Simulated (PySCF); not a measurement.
C$_{5}$H$_{7}$ClO

The calculation's input:

```
{"job": {"kind": "nmr", "xc": "PBE0", "basis": "pcSseg-1"}, "charge": 0, "multiplicity": 1}
C      2.495268     0.216477     0.184748
C      1.414717    -0.465707    -0.142257
C      0.120799     0.149989    -0.572581
C     -1.014648    -0.263417     0.370328
C     -2.323265     0.300348    -0.065500
O     -2.566778     0.975195    -1.005380
Cl    -3.633832    -0.168159     1.044726
H      3.406757    -0.269886     0.486685
H      2.516668     1.293431     0.155047
H      1.419879    -1.547469    -0.105487
H     -0.125175    -0.183300    -1.584232
H      0.205156     1.237168    -0.588460
H     -0.809798     0.076669     1.388287
H     -1.106425    -1.351813     0.411910
```

Launched as:

```sh
OMP_NUM_THREADS=1 python probes_run.py task.json out
```

Geometry: GFN2-xTB.

Method: PySCF 2.14.0, PBE0/pcSseg-1, SCF density, gas phase, non-relativistic.

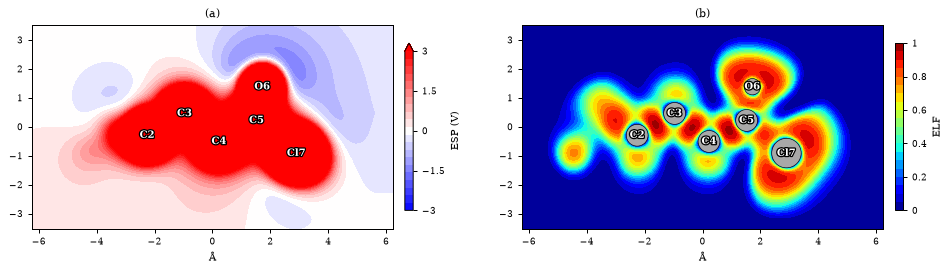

Figure 1. (a) electrostatic potential; (b) ELF on the plane of atoms C2, C3 and C4. Grey discs cover the atomic cores in the ELF map.

Read the bonding off the picture.

Answer. The plane passes through C, O and Cl nuclei. C–O (1.18 Å): the ELF peaks at about 0.85 between the atoms: a short, multiple covalent bond. C–Cl (1.78 Å): the ELF peaks at about 0.85 between the atoms (a shared electron pair). C–C (1.49 Å): the ELF peaks at about 0.95 between the atoms: localised, covalent bonding. The ELF also peaks beside Cl7 and O6, away from the bonds: lone-pair regions. In this plane, outside the dense part of the molecule, the potential is most negative (−1.5 V) near O6.

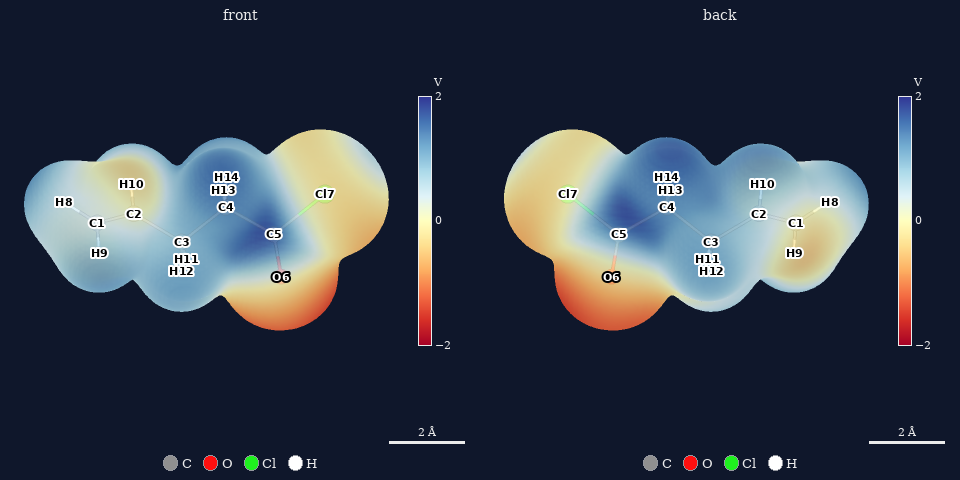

Figure 2. The molecular electrostatic potential painted on the density surface at 0.004 e/bohr³, seen from the front and from behind; the colour scale runs from red (negative) to blue (positive).

Where is the surface potential most negative and most positive?

Answer. The most negative region (about −1.4 V) lies over O6, the most positive (about +1.8 V) over the π face of C5. Cl7 shows a σ-hole: about +0.6 V at the tip opposite its bond, against about −0.3 V on its flanks. O6 is a likely acceptor of a hydrogen bond.

What dipole moment does the calculation give?

Answer. Its dipole moment is 2.80 D.

The PBE0/pcSseg-1 NMR shielding run behind this (14 atoms in its input) needed 33 s (wall time) on one thread of AMD EPYC 7R43, with a peak memory of 0.73 GiB. The host was shared, so the time is rough.
